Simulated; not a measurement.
Single-point calculation, with input and output: BNH₂

- system: BNH₂
- method: B3LYP/def2-TZVP, RKS

The geometry was optimised with wB97X-V/def2-SVP.

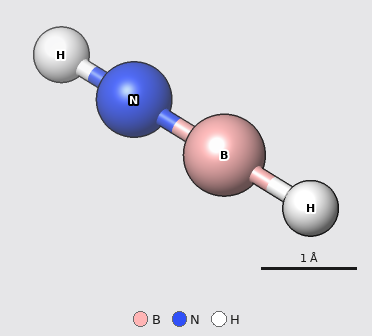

The structure as given in the input (ball-and-stick view, seen at an oblique angle). Bond lengths as drawn: B–H 1.18 Å, B–N 1.24 Å and H–N 1.00 Å.

## Summary

```tsv
quantity	value
outcome	converged
total energy	−80.842369 hartree
basis functions	74
SCF solution under orbital rotations	stable
hardware	1 thread of Arm Neoverse V1, 24 GiB of memory available, shared host
wall time	0.76 s
peak memory	0.086 GiB
```

## Input
```yaml
crystal:
  periodic: [false, false, false]
  atoms:
    - symbol: B
      position_ang: [-1.034845, 1.043529, 0.539214]
    - symbol: N
      position_ang: [0.205592, 1.053228, 0.548900]
    - symbol: H
      position_ang: [1.205115, 1.061559, 0.556136]
    - symbol: H
      position_ang: [-2.219662, 1.034385, 0.529849]
basis:
  gaussian:
    orbitals: def2-TZVP
hamiltonian:
  xc: {name: B3LYP}
```

Run as:
```bash
dft run in.yaml --threads 1 --pin off --max-ram 3480MiB --events-out events.jsonl --progress --plain --runs-dir runs
```

## Output
```
Functional definition: B3LYP
  name "B3LYP"
  parameter a0 = 0.2
  parameter ax = 0.72
  parameter ac = 0.81
  exchange = (1 - a0 - ax)*slater_x + ax*b88_x + a0*exact_x
  correlation = (1 - ac)*vwn_rpa_c + ac*lyp_c
412 factors; their error is unknown
mean field evaluation 1: about -2191.6524 eV, gradient 6.6e1 eV
mean field evaluation 2: about -2162.9387 eV, gradient 1.2e2 eV
mean field evaluation 4: about -2199.7258 eV, gradient 6.5e0 eV
mean field evaluation 8: about -2199.8327 eV, gradient 1.9e-2 eV
mean field -2199.83271875 eV, -80.8423613138 hartree, gradient 5.4e-6 eV, S^2 0.000000; 0 other end points of the search recorded, 0 dependent functions left out
reference -2199.83291670 eV, -80.8423685883 hartree; 7, 7 occupied and 67, 67 virtual orbitals, 412 factors
Total energy: -2199.83291670 eV, -80.8423685883 hartree
```
